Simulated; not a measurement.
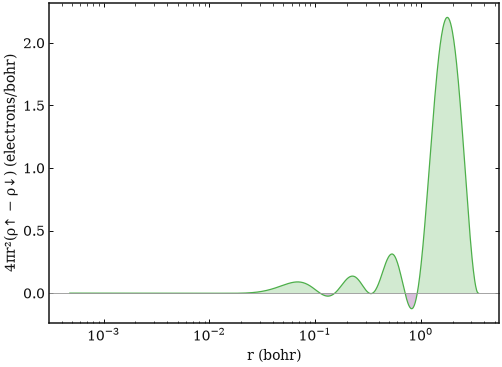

The neutral dubnium atom in the configuration [Rn] 5f14 6d3 7s2 (high spin). It sits in a hard spherical wall of radius 3.5 bohr. Method: scalar-relativistic Kohn-Sham, PBE, spin-polarised, spherical densities, point nucleus; computed with the in-house radial solver.

The plot shows the radial spin density.

Read the plot.

The curve integrates to 3 unpaired electrons, held by 6d (+3). Its largest value, 2.20 electrons/bohr, lies near r = 1.8 bohr. Regions of the opposite sign hold 0.018 electrons in all, from the polarisation of filled shells.

Time and hardware: the run behind this took 0.36 s of wall time on one thread (processor not recorded).
